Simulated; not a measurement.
## Molecular dynamics of AlSiH₄Cl₃O (part 1 of 3)

- system: AlSiH₄Cl₃O
- method: RKS B3LYP-D4/def2-SVP

It belongs to a series of runs on one base structure; here: dynamics from the highest image of the converged band. Figures and captions count atoms from 1; the log counts them from 0 in places.

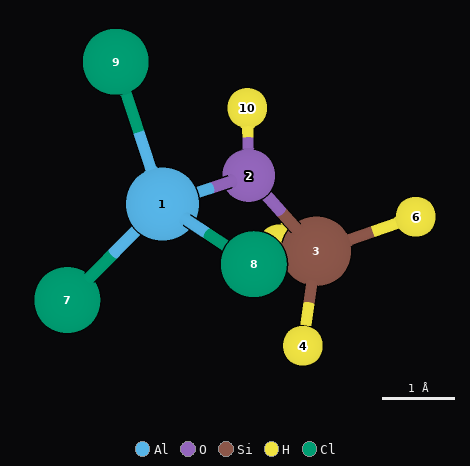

Figure 1. The starting structure (ball-and-stick view, seen at a tilt; atoms are numbered from 1 in the order of the input). Sticks mark near contacts.

**The input**
```yaml
crystal:
  periodic: [false, false, false]
  atoms:
    - { symbol: Al, position_ang: [-0.042091, 0.65101, 0.069099] }
    - { symbol: O, position_ang: [-0.539764, 0.675384, 1.932843] }
    - { symbol: Si, position_ang: [-1.263551, -0.563578, 2.915301] }
    - { symbol: H, position_ang: [-1.583424, -1.643382, 1.962514] }
    - { symbol: H, position_ang: [-0.263975, -0.955562, 3.937129] }
    - { symbol: H, position_ang: [-2.465083, 0.038989, 3.541206] }
    - { symbol: Cl, position_ang: [1.239383, -1.036886, -0.003782] }
    - { symbol: Cl, position_ang: [-1.912213, 0.422666, -0.899129] }
    - { symbol: Cl, position_ang: [0.857154, 2.581301, 0.05605] }
    - { symbol: H, position_ang: [-0.256337, 1.510655, 2.341269] }
basis:
  gaussian: { orbitals: def2-SVP }
hamiltonian:
  xc: b3lyp
  dispersion: d4
md:
  timestep: 0.5
  n_steps: 200
  ensemble: nve
  temperature: 100.0
  initial_velocities: maxwell_boltzmann
  seed: 11117
```

Hardware: 4 threads of Arm Neoverse V1, 24 GiB of memory available, shared host.

Command:
```bash
dft run input.yaml --threads 4 --pin off --max-ram 5120MiB --backend cpu --events-out ev --progress --plain --runs-dir out
```

**Log**
```
Engine: dft, aarch64-unknown-linux-gnu
Functional definition: B3LYP
  parameter a0 = 0.2
  parameter ax = 0.72
  parameter ac = 0.81
  exchange = (1 - a0 - ax)*slater_x + ax*b88_x + a0*exact_x
  correlation = (1 - ac)*vwn_rpa_c + ac*lyp_c
1214 factors; integrals over basis functions are off by at most 3.1e-4 eV
mean field evaluation 1: about -54142.9919 eV, gradient 4.5e1 eV
mean field evaluation 2: about -54139.1192 eV, gradient 6.6e1 eV
mean field evaluation 4: about -54146.7085 eV, gradient 1.9e0 eV
mean field evaluation 8: about -54146.7201 eV, gradient 6.4e-2 eV
mean field -54146.72013253 eV, -1989.8552629053 hartree, gradient 2.6e-5 eV, S^2 0.000000; 0 other end points of the search recorded, 0 dependent functions left out
the calculation of the forces begins
reference -54146.72042065 eV, -1989.8552734938 hartree; 45, 45 occupied and 79, 79 virtual orbitals, 1214 factors
md step     0: t =     0.00 fs  T =   100.0 K  F+E_penalty+E_count = -54147.28784415 eV  E_kin = 0.103408 eV  conserved = -54147.18443615 eV  (24 SCF iters)
these checks for a lower state are left out or cut short: starts, cluster_reference, orbital_swaps, neighbouring_geometries, increment
1214 factors; integrals over basis functions are off by at most 3.1e-4 eV
mean field evaluation 16: about -54146.7156 eV, gradient 4.5e-1 eV
mean field -54146.71876190 eV, -1989.8552125356 hartree, gradient 9.6e-6 eV, S^2 0.000000; 0 other end points of the search recorded, 0 dependent functions left out
the calculation of the forces begins
reference -54146.71905017 eV, -1989.8552231295 hartree; 45, 45 occupied and 79, 79 virtual orbitals, 1214 factors
md step     1: t =     0.50 fs  T =    98.8 K  F+E_penalty+E_count = -54147.28655174 eV  E_kin = 0.102138 eV  conserved = -54147.18441399 eV  (22 SCF iters)
[... from here on the SCF iterations and repeated set-up lines of each step are left out, up to the last step ...]
md step     2: t =     1.00 fs  T =    95.3 K  F+E_penalty+E_count = -54147.28290963 eV  E_kin = 0.098546 eV  conserved = -54147.18436400 eV  (22 SCF iters)
md step     3: t =     1.50 fs  T =    90.3 K  F+E_penalty+E_count = -54147.27768845 eV  E_kin = 0.093385 eV  conserved = -54147.18430378 eV  (22 SCF iters)
md step     4: t =     2.00 fs  T =    84.7 K  F+E_penalty+E_count = -54147.27182371 eV  E_kin = 0.087571 eV  conserved = -54147.18425260 eV  (22 SCF iters)
md step     5: t =     2.50 fs  T =    79.2 K  F+E_penalty+E_count = -54147.26611948 eV  E_kin = 0.081896 eV  conserved = -54147.18422337 eV  (22 SCF iters)
md step     6: t =     3.00 fs  T =    74.3 K  F+E_penalty+E_count = -54147.26105696 eV  E_kin = 0.076842 eV  conserved = -54147.18421506 eV  (22 SCF iters)
md step     7: t =     3.50 fs  T =    70.2 K  F+E_penalty+E_count = -54147.25678869 eV  E_kin = 0.072569 eV  conserved = -54147.18421948 eV  (22 SCF iters)
md step     8: t =     4.00 fs  T =    66.8 K  F+E_penalty+E_count = -54147.25326731 eV  E_kin = 0.069043 eV  conserved = -54147.18422481 eV  (22 SCF iters)
md step     9: t =     4.50 fs  T =    64.0 K  F+E_penalty+E_count = -54147.25041486 eV  E_kin = 0.066190 eV  conserved = -54147.18422489 eV  (22 SCF iters)
md step    10: t =     5.00 fs  T =    61.9 K  F+E_penalty+E_count = -54147.24821964 eV  E_kin = 0.063998 eV  conserved = -54147.18422195 eV  (21 SCF iters)
md step    11: t =     5.50 fs  T =    60.4 K  F+E_penalty+E_count = -54147.24671956 eV  E_kin = 0.062498 eV  conserved = -54147.18422173 eV  (21 SCF iters)
md step    12: t =     6.00 fs  T =    59.6 K  F+E_penalty+E_count = -54147.24590970 eV  E_kin = 0.061679 eV  conserved = -54147.18423055 eV  (21 SCF iters)
md step    13: t =     6.50 fs  T =    59.4 K  F+E_penalty+E_count = -54147.24563904 eV  E_kin = 0.061386 eV  conserved = -54147.18425279 eV  (21 SCF iters)
md step    14: t =     7.00 fs  T =    59.3 K  F+E_penalty+E_count = -54147.24555812 eV  E_kin = 0.061273 eV  conserved = -54147.18428495 eV  (21 SCF iters)
md step    15: t =     7.50 fs  T =    58.8 K  F+E_penalty+E_count = -54147.24516811 eV  E_kin = 0.060850 eV  conserved = -54147.18431790 eV  (21 SCF iters)
md step    16: t =     8.00 fs  T =    57.7 K  F+E_penalty+E_count = -54147.24396376 eV  E_kin = 0.059625 eV  conserved = -54147.18433878 eV  (22 SCF iters)
md step    17: t =     8.50 fs  T =    55.4 K  F+E_penalty+E_count = -54147.24163473 eV  E_kin = 0.057299 eV  conserved = -54147.18433547 eV  (22 SCF iters)
md step    18: t =     9.00 fs  T =    52.2 K  F+E_penalty+E_count = -54147.23825258 eV  E_kin = 0.053951 eV  conserved = -54147.18430199 eV  (22 SCF iters)
md step    19: t =     9.50 fs  T =    48.5 K  F+E_penalty+E_count = -54147.23435651 eV  E_kin = 0.050113 eV  conserved = -54147.18424382 eV  (21 SCF iters)
md step    20: t =    10.00 fs  T =    45.1 K  F+E_penalty+E_count = -54147.23086603 eV  E_kin = 0.046688 eV  conserved = -54147.18417761 eV  (21 SCF iters)
md step    21: t =    10.50 fs  T =    43.2 K  F+E_penalty+E_count = -54147.22881758 eV  E_kin = 0.044691 eV  conserved = -54147.18412643 eV  (21 SCF iters)
md step    22: t =    11.00 fs  T =    43.4 K  F+E_penalty+E_count = -54147.22900820 eV  E_kin = 0.044899 eV  conserved = -54147.18410965 eV  (25 SCF iters)
md step    23: t =    11.50 fs  T =    46.0 K  F+E_penalty+E_count = -54147.23169852 eV  E_kin = 0.047565 eV  conserved = -54147.18413371 eV  (21 SCF iters)
md step    24: t =    12.00 fs  T =    50.6 K  F+E_penalty+E_count = -54147.23651485 eV  E_kin = 0.052326 eV  conserved = -54147.18418931 eV  (21 SCF iters)
md step    25: t =    12.50 fs  T =    56.4 K  F+E_penalty+E_count = -54147.24259211 eV  E_kin = 0.058335 eV  conserved = -54147.18425668 eV  (22 SCF iters)
md step    26: t =    13.00 fs  T =    62.4 K  F+E_penalty+E_count = -54147.24887780 eV  E_kin = 0.064562 eV  conserved = -54147.18431537 eV  (22 SCF iters)
md step    27: t =    13.50 fs  T =    67.8 K  F+E_penalty+E_count = -54147.25444970 eV  E_kin = 0.070097 eV  conserved = -54147.18435232 eV  (22 SCF iters)
md step    28: t =    14.00 fs  T =    71.9 K  F+E_penalty+E_count = -54147.25872178 eV  E_kin = 0.074357 eV  conserved = -54147.18436478 eV  (22 SCF iters)
md step    29: t =    14.50 fs  T =    74.6 K  F+E_penalty+E_count = -54147.26148953 eV  E_kin = 0.077131 eV  conserved = -54147.18435842 eV  (22 SCF iters)
md step    30: t =    15.00 fs  T =    75.9 K  F+E_penalty+E_count = -54147.26284281 eV  E_kin = 0.078500 eV  conserved = -54147.18434295 eV  (22 SCF iters)
md step    31: t =    15.50 fs  T =    76.1 K  F+E_penalty+E_count = -54147.26301577 eV  E_kin = 0.078689 eV  conserved = -54147.18432720 eV  (22 SCF iters)
md step    32: t =    16.00 fs  T =    75.4 K  F+E_penalty+E_count = -54147.26224902 eV  E_kin = 0.077933 eV  conserved = -54147.18431586 eV  (22 SCF iters)
md step    33: t =    16.50 fs  T =    73.9 K  F+E_penalty+E_count = -54147.26071693 eV  E_kin = 0.076409 eV  conserved = -54147.18430766 eV  (22 SCF iters)
md step    34: t =    17.00 fs  T =    71.8 K  F+E_penalty+E_count = -54147.25854341 eV  E_kin = 0.074245 eV  conserved = -54147.18429846 eV  (22 SCF iters)
md step    35: t =    17.50 fs  T =    69.2 K  F+E_penalty+E_count = -54147.25588053 eV  E_kin = 0.071600 eV  conserved = -54147.18428100 eV  (22 SCF iters)
md step    36: t =    18.00 fs  T =    66.5 K  F+E_penalty+E_count = -54147.25300861 eV  E_kin = 0.068755 eV  conserved = -54147.18425344 eV  (22 SCF iters)
md step    37: t =    18.50 fs  T =    64.0 K  F+E_penalty+E_count = -54147.25036984 eV  E_kin = 0.066150 eV  conserved = -54147.18421944 eV  (21 SCF iters)
md step    38: t =    19.00 fs  T =    62.2 K  F+E_penalty+E_count = -54147.24849364 eV  E_kin = 0.064302 eV  conserved = -54147.18419180 eV  (21 SCF iters)
md step    39: t =    19.50 fs  T =    61.5 K  F+E_penalty+E_count = -54147.24780322 eV  E_kin = 0.063619 eV  conserved = -54147.18418436 eV  (21 SCF iters)
md step    40: t =    20.00 fs  T =    62.1 K  F+E_penalty+E_count = -54147.24839796 eV  E_kin = 0.064191 eV  conserved = -54147.18420649 eV  (21 SCF iters)
md step    41: t =    20.50 fs  T =    63.5 K  F+E_penalty+E_count = -54147.24992549 eV  E_kin = 0.065672 eV  conserved = -54147.18425308 eV  (21 SCF iters)
md step    42: t =    21.00 fs  T =    65.1 K  F+E_penalty+E_count = -54147.25164993 eV  E_kin = 0.067340 eV  conserved = -54147.18430961 eV  (22 SCF iters)
md step    43: t =    21.50 fs  T =    66.1 K  F+E_penalty+E_count = -54147.25268911 eV  E_kin = 0.068334 eV  conserved = -54147.18435543 eV  (22 SCF iters)
md step    44: t =    22.00 fs  T =    65.7 K  F+E_penalty+E_count = -54147.25232681 eV  E_kin = 0.067952 eV  conserved = -54147.18437530 eV  (22 SCF iters)
md step    45: t =    22.50 fs  T =    63.7 K  F+E_penalty+E_count = -54147.25025284 eV  E_kin = 0.065889 eV  conserved = -54147.18436389 eV  (22 SCF iters)
md step    46: t =    23.00 fs  T =    60.3 K  F+E_penalty+E_count = -54147.24664780 eV  E_kin = 0.062321 eV  conserved = -54147.18432653 eV  (25 SCF iters)
md step    47: t =    23.50 fs  T =    55.9 K  F+E_penalty+E_count = -54147.24210214 eV  E_kin = 0.057827 eV  conserved = -54147.18427531 eV  (21 SCF iters)
md step    48: t =    24.00 fs  T =    51.4 K  F+E_penalty+E_count = -54147.23742428 eV  E_kin = 0.053200 eV  conserved = -54147.18422464 eV  (21 SCF iters)
md step    49: t =    24.50 fs  T =    47.6 K  F+E_penalty+E_count = -54147.23341371 eV  E_kin = 0.049227 eV  conserved = -54147.18418673 eV  (21 SCF iters)
md step    50: t =    25.00 fs  T =    45.0 K  F+E_penalty+E_count = -54147.23067023 eV  E_kin = 0.046502 eV  conserved = -54147.18416810 eV  (21 SCF iters)
md step    51: t =    25.50 fs  T =    43.8 K  F+E_penalty+E_count = -54147.22948980 eV  E_kin = 0.045321 eV  conserved = -54147.18416875 eV  (21 SCF iters)
md step    52: t =    26.00 fs  T =    44.2 K  F+E_penalty+E_count = -54147.22986485 eV  E_kin = 0.045682 eV  conserved = -54147.18418316 eV  (21 SCF iters)
md step    53: t =    26.50 fs  T =    45.8 K  F+E_penalty+E_count = -54147.23157182 eV  E_kin = 0.047369 eV  conserved = -54147.18420327 eV  (22 SCF iters)
md step    54: t =    27.00 fs  T =    48.4 K  F+E_penalty+E_count = -54147.23429396 eV  E_kin = 0.050071 eV  conserved = -54147.18422323 eV  (22 SCF iters)
md step    55: t =    27.50 fs  T =    51.7 K  F+E_penalty+E_count = -54147.23770902 eV  E_kin = 0.053466 eV  conserved = -54147.18424271 eV  (22 SCF iters)
md step    56: t =    28.00 fs  T =    55.3 K  F+E_penalty+E_count = -54147.24149449 eV  E_kin = 0.057228 eV  conserved = -54147.18426607 eV  (22 SCF iters)
md step    57: t =    28.50 fs  T =    59.0 K  F+E_penalty+E_count = -54147.24526354 eV  E_kin = 0.060966 eV  conserved = -54147.18429765 eV  (22 SCF iters)
md step    58: t =    29.00 fs  T =    62.1 K  F+E_penalty+E_count = -54147.24850601 eV  E_kin = 0.064170 eV  conserved = -54147.18433554 eV  (22 SCF iters)
md step    59: t =    29.50 fs  T =    64.1 K  F+E_penalty+E_count = -54147.25062239 eV  E_kin = 0.066252 eV  conserved = -54147.18436991 eV  (22 SCF iters)
md step    60: t =    30.00 fs  T =    64.5 K  F+E_penalty+E_count = -54147.25107627 eV  E_kin = 0.066689 eV  conserved = -54147.18438729 eV  (22 SCF iters)
md step    61: t =    30.50 fs  T =    63.1 K  F+E_penalty+E_count = -54147.24960227 eV  E_kin = 0.065224 eV  conserved = -54147.18437779 eV  (22 SCF iters)
md step    62: t =    31.00 fs  T =    60.0 K  F+E_penalty+E_count = -54147.24635738 eV  E_kin = 0.062016 eV  conserved = -54147.18434091 eV  (22 SCF iters)
md step    63: t =    31.50 fs  T =    55.7 K  F+E_penalty+E_count = -54147.24192878 eV  E_kin = 0.057643 eV  conserved = -54147.18428600 eV  (22 SCF iters)
md step    64: t =    32.00 fs  T =    51.2 K  F+E_penalty+E_count = -54147.23718758 eV  E_kin = 0.052958 eV  conserved = -54147.18422929 eV  (22 SCF iters)
md step    65: t =    32.50 fs  T =    47.2 K  F+E_penalty+E_count = -54147.23304211 eV  E_kin = 0.048857 eV  conserved = -54147.18418540 eV  (22 SCF iters)
md step    66: t =    33.00 fs  T =    44.5 K  F+E_penalty+E_count = -54147.23018994 eV  E_kin = 0.046024 eV  conserved = -54147.18416628 eV  (22 SCF iters)
md step    67: t =    33.50 fs  T =    43.3 K  F+E_penalty+E_count = -54147.22893565 eV  E_kin = 0.044760 eV  conserved = -54147.18417534 eV  (22 SCF iters)
md step    68: t =    34.00 fs  T =    43.4 K  F+E_penalty+E_count = -54147.22913435 eV  E_kin = 0.044926 eV  conserved = -54147.18420799 eV  (22 SCF iters)
md step    69: t =    34.50 fs  T =    44.5 K  F+E_penalty+E_count = -54147.23026667 eV  E_kin = 0.046014 eV  conserved = -54147.18425282 eV  (25 SCF iters)
md step    70: t =    35.00 fs  T =    45.8 K  F+E_penalty+E_count = -54147.23162051 eV  E_kin = 0.047325 eV  conserved = -54147.18429543 eV  (22 SCF iters)
md step    71: t =    35.50 fs  T =    46.6 K  F+E_penalty+E_count = -54147.23251888 eV  E_kin = 0.048196 eV  conserved = -54147.18432288 eV  (22 SCF iters)
md step    72: t =    36.00 fs  T =    46.6 K  F+E_penalty+E_count = -54147.23251681 eV  E_kin = 0.048186 eV  conserved = -54147.18433073 eV  (22 SCF iters)
md step    73: t =    36.50 fs  T =    45.6 K  F+E_penalty+E_count = -54147.23148531 eV  E_kin = 0.047164 eV  conserved = -54147.18432161 eV  (22 SCF iters)
md step    74: t =    37.00 fs  T =    43.8 K  F+E_penalty+E_count = -54147.22956453 eV  E_kin = 0.045260 eV  conserved = -54147.18430494 eV  (22 SCF iters)
md step    75: t =    37.50 fs  T =    41.3 K  F+E_penalty+E_count = -54147.22701916 eV  E_kin = 0.042729 eV  conserved = -54147.18428985 eV  (21 SCF iters)
md step    76: t =    38.00 fs  T =    38.5 K  F+E_penalty+E_count = -54147.22409652 eV  E_kin = 0.039817 eV  conserved = -54147.18427942 eV  (21 SCF iters)
md step    77: t =    38.50 fs  T =    35.5 K  F+E_penalty+E_count = -54147.22097677 eV  E_kin = 0.036708 eV  conserved = -54147.18426905 eV  (21 SCF iters)
md step    78: t =    39.00 fs  T =    32.5 K  F+E_penalty+E_count = -54147.21783692 eV  E_kin = 0.033585 eV  conserved = -54147.18425159 eV  (21 SCF iters)
md step    79: t =    39.50 fs  T =    29.7 K  F+E_penalty+E_count = -54147.21496017 eV  E_kin = 0.030737 eV  conserved = -54147.18422313 eV  (21 SCF iters)
md step    80: t =    40.00 fs  T =    27.7 K  F+E_penalty+E_count = -54147.21279361 eV  E_kin = 0.028606 eV  conserved = -54147.18418797 eV  (21 SCF iters)
md step    81: t =    40.50 fs  T =    26.8 K  F+E_penalty+E_count = -54147.21188727 eV  E_kin = 0.027731 eV  conserved = -54147.18415622 eV  (21 SCF iters)
md step    82: t =    41.00 fs  T =    27.6 K  F+E_penalty+E_count = -54147.21273299 eV  E_kin = 0.028592 eV  conserved = -54147.18414111 eV  (21 SCF iters)
md step    83: t =    41.50 fs  T =    30.4 K  F+E_penalty+E_count = -54147.21556667 eV  E_kin = 0.031416 eV  conserved = -54147.18415101 eV  (21 SCF iters)
md step    84: t =    42.00 fs  T =    34.9 K  F+E_penalty+E_count = -54147.22022948 eV  E_kin = 0.036042 eV  conserved = -54147.18418772 eV  (21 SCF iters)
md step    85: t =    42.50 fs  T =    40.5 K  F+E_penalty+E_count = -54147.22614093 eV  E_kin = 0.041897 eV  conserved = -54147.18424428 eV  (21 SCF iters)
md step    86: t =    43.00 fs  T =    46.5 K  F+E_penalty+E_count = -54147.23240607 eV  E_kin = 0.048099 eV  conserved = -54147.18430712 eV  (22 SCF iters)
md step    87: t =    43.50 fs  T =    51.9 K  F+E_penalty+E_count = -54147.23802903 eV  E_kin = 0.053670 eV  conserved = -54147.18435951 eV  (22 SCF iters)
md step    88: t =    44.00 fs  T =    55.9 K  F+E_penalty+E_count = -54147.24217487 eV  E_kin = 0.057788 eV  conserved = -54147.18438674 eV  (22 SCF iters)
md step    89: t =    44.50 fs  T =    58.0 K  F+E_penalty+E_count = -54147.24439907 eV  E_kin = 0.060018 eV  conserved = -54147.18438153 eV  (22 SCF iters)
```
